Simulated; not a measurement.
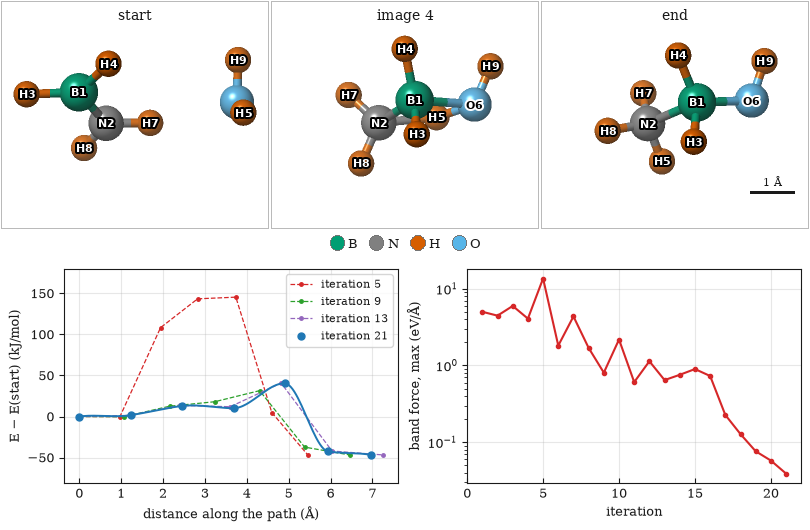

A search for the minimum-energy path of BNH$_{6}$O by the nudged elastic band. Images are numbered from 0 (start) to 6 (end). The plot follows the band through its iterations. Style: ball-and-stick. Shown from a free direction.

Theory: RKS PBE0-D4/def2-SVP.

The input:
```yaml
crystal:
  periodic: [false, false, false]
  atoms:
    - {symbol: B, position_ang: [-1.104663, -0.320525, 1.004593]}
    - {symbol: N, position_ang: [-0.530884, 0.809788, 0.455199]}
    - {symbol: H, position_ang: [-1.993588, -0.212376, 1.800943]}
    - {symbol: H, position_ang: [-0.695489, -1.398286, 0.668546]}
    - {symbol: H, position_ang: [1.131677, -0.676702, -2.025396]}
    - {symbol: O, position_ang: [1.635033, -0.072101, -1.473871]}
    - {symbol: H, position_ang: [0.221347, 0.764614, -0.220397]}
    - {symbol: H, position_ang: [-0.824972, 1.742019, 0.692184]}
    - {symbol: H, position_ang: [2.161640, -0.636331, -0.901700]}
basis:
  gaussian: {orbitals: def2-SVP}
hamiltonian: {xc: pbe0, dispersion: d4}
neb:
  images: 5
  climbing: true
  max_iterations: 40
  initial_path: idpp
  final_atoms:
    - {symbol: B, position_ang: [-0.338301, -0.628466, -0.075363]}
    - {symbol: N, position_ang: [-0.022553, 0.979870, 0.291689]}
    - {symbol: H, position_ang: [-1.475751, -0.569407, -0.507853]}
    - {symbol: H, position_ang: [-0.248677, -1.196922, 1.000541]}
    - {symbol: H, position_ang: [-0.021836, 1.507458, -0.576110]}
    - {symbol: O, position_ang: [0.640073, -0.981987, -1.063220]}
    - {symbol: H, position_ang: [0.889456, 1.087915, 0.724280]}
    - {symbol: H, position_ang: [-0.728636, 1.366790, 0.909687]}
    - {symbol: H, position_ang: [1.306325, -1.565152, -0.703551]}
```

Command:
```bash
dft run in.yaml --threads 2 --pin off --events-out ev --progress --plain --max-ram 4352MiB
```

**Judge this run.**

The run is converged, with reservations. The band converged in 21 iterations. The largest component of the band force went from 5 to 0.039 eV/Å. The climbing image converged on the top of the path. The largest force component is 0.36 eV/Å at the start and 0.36 eV/Å at the end; unless such forces sit on atoms held in place, that end is no minimum, and the barrier measured from it can be far off. The first iteration put the highest image at 632.2 kJ/mol. The energy climbs by 40.3 kJ/mol to image 4 and then falls by 87.1 kJ/mol, so the end point sits at −46.8 kJ/mol. The profile has 2 maxima (images 2, 4) with a dip at image 3 (+10.1 kJ/mol), so the process runs in steps.

The run behind this (9 atoms in its input) took 2.4 min of wall time on 2 threads of Arm Neoverse V2. The host was shared, so the time is rough. The program was a development build.
